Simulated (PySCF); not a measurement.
```xyz
14
charge 0, multiplicity 1
C     2.6110   -0.2896   -1.1599
C     2.1068    0.0755   -0.1306
Si    1.2372    0.6838    1.3828
S    -0.3767    1.9436    0.7189
C    -1.1164    0.9438   -0.6230
C    -1.9124   -0.2350   -0.0991
H     3.0717   -0.6154   -2.0484
H     0.7138   -0.4693    2.1151
H     2.0732    1.5669    2.1780
H    -1.7612    1.6382   -1.1605
H    -0.3083    0.6225   -1.2798
H    -1.2598   -0.9570    0.3872
H    -2.4234   -0.7304   -0.9227
H    -2.6561    0.1019    0.6198
```

Describe the molecule in this file.

The molecule is C₄H₈SSi. SMILES: `C#C[SiH2]SCC`. It has no ring. Among its groups: alkyne, Si–H bond. This geometry has C1 symmetry. Coordination: 2 C linear; 1 Si tetrahedral; 1 S bent; 2 C tetrahedral.

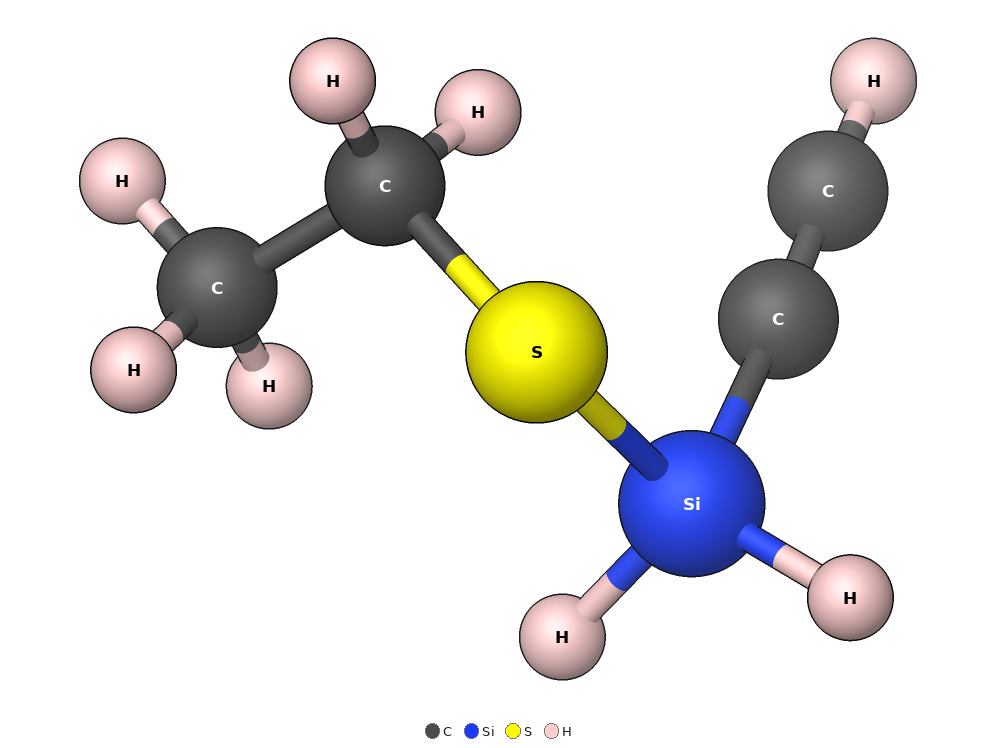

(Drawn from a calculation with PySCF.)

Run time: the TDDFT PBE0/def2-SVPD run behind this (14 atoms in its input) took 21 s of wall time on one thread of Arm Neoverse V2, with a peak memory of 0.79 GiB. The host was shared with other jobs.
